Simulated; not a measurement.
Input

```
crystal:
  periodic: [false, false, false]
  atoms:
    - symbol: B
      position_ang: [-0.033856, -0.316828, -1.257730]
    - symbol: O
      position_ang: [-0.902995, -1.208571, -1.789787]
    - symbol: Si
      position_ang: [0.034980, -0.078149, 0.754708]
    - symbol: H
      position_ang: [1.408328, -0.368657, 1.246927]
    - symbol: H
      position_ang: [-0.259453, 1.338141, 1.101434]
    - symbol: H
      position_ang: [-0.918526, -0.947321, 1.487946]
    - symbol: H
      position_ang: [0.678557, 0.314401, -1.991441]
    - symbol: H
      position_ang: [-0.875496, -1.263837, -2.752505]
basis:
  gaussian:
    orbitals: def2-TZVPD
hamiltonian:
  xc: {name: PBE0}
output: {forces: true, orbitals: {seedname: orbitals}}
```

Launched as:

```sh
dft run input.yaml --threads 2 --pin off --max-ram 4350MiB --events-out events.jsonl --progress --plain --runs-dir runs
```

Geometry: B3LYP-D4/def2-TZVP.

All numbers below come from isolated molecule in a Gaussian basis; Kohn-Sham density functional theory, functional PBE0.

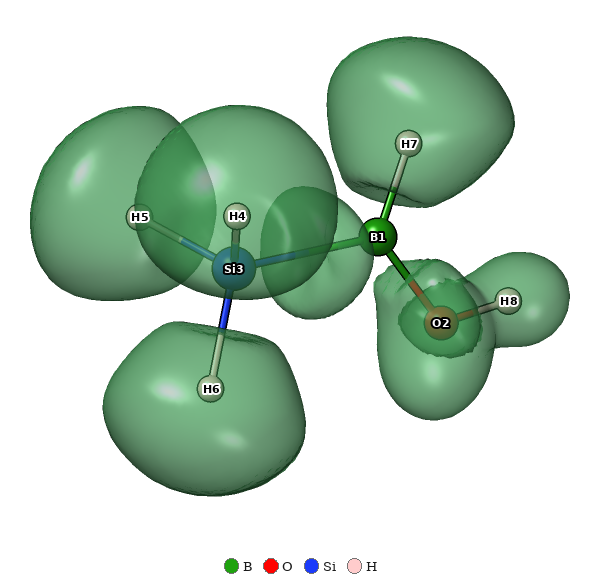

BH₅OSi (SMILES OB[SiH3]). Isosurface of the electron localisation function at 0.75 (green), seen at a tilt. Only the valence region is drawn (cores and ρ < 0.01 e/Å³ removed).

Question: Describe the localisation domains.

Answer: The surface consists of one region between bonded B–Si atoms (shared pairs), four regions around hydrogen nuclei and one joined region spread over several atoms (H, O), in which their bonds and any lone pairs are merged.

Values along some short contacts:
B–O (1.35 Å): the ELF peaks at about 0.90 between the atoms, as expected for a polar covalent bond. Si–B (2.03 Å): the ELF peaks at about 1 between the atoms; a covalent bond.

The run behind this (8 atoms in its input) took 2.5 s of wall time on 2 threads of Arm Neoverse V2. The host was shared, so the time is rough. The program was a development build.
